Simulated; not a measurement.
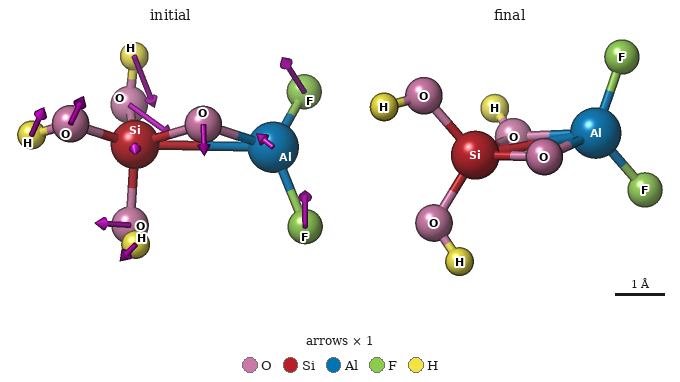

The structure of AlSiH₃O₄F₂ (coarse preliminary run) before (left) and after (right) a relaxation, at one scale. The purple arrows give the displacements, at their true length.

Style: ball-and-stick. Shown at a tilt.

The start comes from a force field.

Theory: RKS PBE-D4/def2-SVP.

The input:
```yaml
crystal:
  periodic: [false, false, false]
  atoms:
    - {symbol: O, position_ang: [0.369600, -0.989900, 1.495300]}
    - {symbol: Si, position_ang: [0.701000, -0.163100, 0.002100]}
    - {symbol: O, position_ang: [2.358900, 0.156400, -0.054000]}
    - {symbol: O, position_ang: [0.368600, -1.175000, -1.317700]}
    - {symbol: O, position_ang: [-0.140500, 1.329000, -0.135300]}
    - {symbol: Al, position_ang: [-1.943100, 0.967800, -0.068800]}
    - {symbol: F, position_ang: [-2.804300, 0.606000, -1.590700]}
    - {symbol: F, position_ang: [-2.762900, 0.888400, 1.506700]}
    - {symbol: H, position_ang: [0.577800, -0.276600, 2.227500]}
    - {symbol: H, position_ang: [2.817600, -0.736000, 0.056100]}
    - {symbol: H, position_ang: [0.522700, -0.663900, -2.100500]}
basis:
  gaussian: {orbitals: def2-SVP}
hamiltonian: {xc: pbe, dispersion: d4}
relax: {f_tol: 0.03, max_steps: 200}
```

Launched with:
```bash
dft run in.yaml --threads 4 --pin off --events-out ev --progress --plain --max-ram 11315MiB
```

Q: What changed between the two?

A: After 32 accepted moves (37 points after the start) the energy has fallen by 41.8 kcal/mol. Largest force component: 2.5 eV/Å at the start, 0.0081 eV/Å at the end. The line search rejected the trial steps at points 10, 12, 18, 26, 31 of the run, counted from 0. The forces were under the threshold at step 9 (counted from 0), but the run went on from there. The atom that moves furthest after the best rigid fit is H9 (1.35 Å). By element the largest moves are H 1.35 Å, F 1.27 Å, O 1.16 Å, Al 0.50 Å, Si 0.33 Å. Near-neighbour distances that change, for instance: O1–Al6 3.410 → 1.958 Å, Si2–Al6 2.877 → 2.611 Å, Al6–F7 1.786 → 1.674 Å, Al6–F8 1.778 → 1.674 Å. Bond angles that change, for instance: O1–Si2–Al6 91.9° → 48.6°, O4–Si2–Al6 92.0° → 130.1°, O3–Si2–Al6 145.8° → 121.3°. The run took 33 s on 4 threads of Intel Xeon 6975P-C, on a shared host.
